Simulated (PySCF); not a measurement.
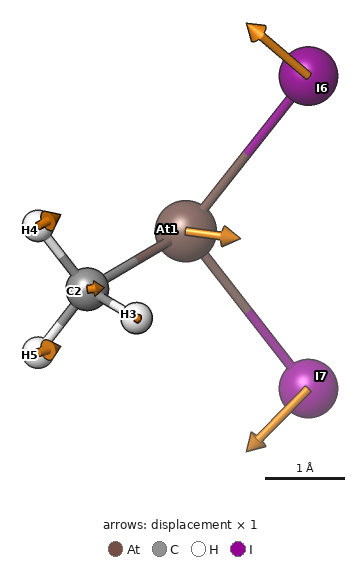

A relaxation of CH₃AtI₂. The starting structure is drawn; orange arrows show the displacements, at their true length. The two geometries are superimposed by the best rigid fit.

The picture is a ball-and-stick view, seen at a tilt.

The calculation used RKS BP86, At def2-SVP with ECP60, C def2-SVP, H def2-SVP, I def2-SVP with ECP28; non-relativistic Hamiltonian with scalar-relativistic core potentials; density fitting (PySCF). Settings: symmetry kept (Cs).

### Which element moves most?

Iodine: up to 1.17 Å, against 0.75 Å for astatine.

### Describe the change and its energy.

Over 16 geometry steps the energy falls by 2.631 eV. The largest force component goes from 3.8 to 0.0085 eV/Å. The largest moves after the best rigid fit, 1.17 Å, are those of I6 and I7. By element the largest moves are I 1.17 Å, At 0.75 Å, H 0.42 Å, C 0.24 Å. Among the contacts that change: At1–I6 2.697 → 3.022 Å, At1–C2 2.185 → 2.300 Å, C2–H3 1.090 → 1.103 Å. Bond angles that change, for instance: I6–At1–I7 108.9° → 177.7°, C2–At1–I6 108.9° → 91.1°, At1–C2–H4 109.5° → 104.3°. The run took 92 s on 2 threads of Arm Neoverse V2 (shared host), peak memory 0.74 GiB.
